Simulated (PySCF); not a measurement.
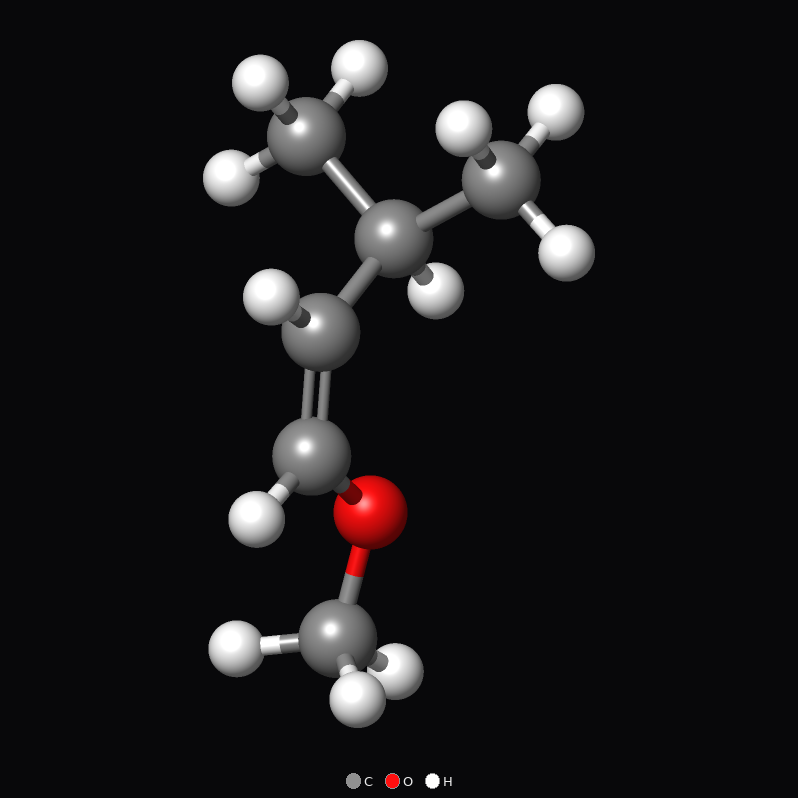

(Drawn from a calculation with PySCF.)

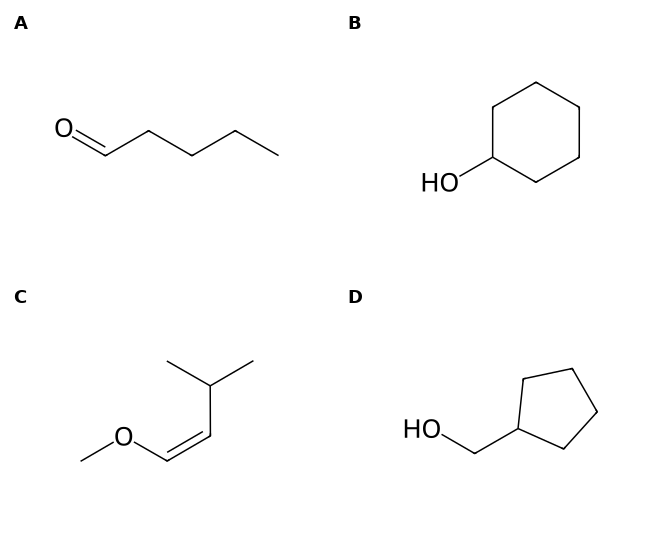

Which structural formula matches the 3D model?

C, `CO/C=C\C(C)C`.

Cost: 4 timed runs behind this (inputs of 16 to 19 atoms) took 42 to 63 s of wall time each, on one thread (processor not recorded).
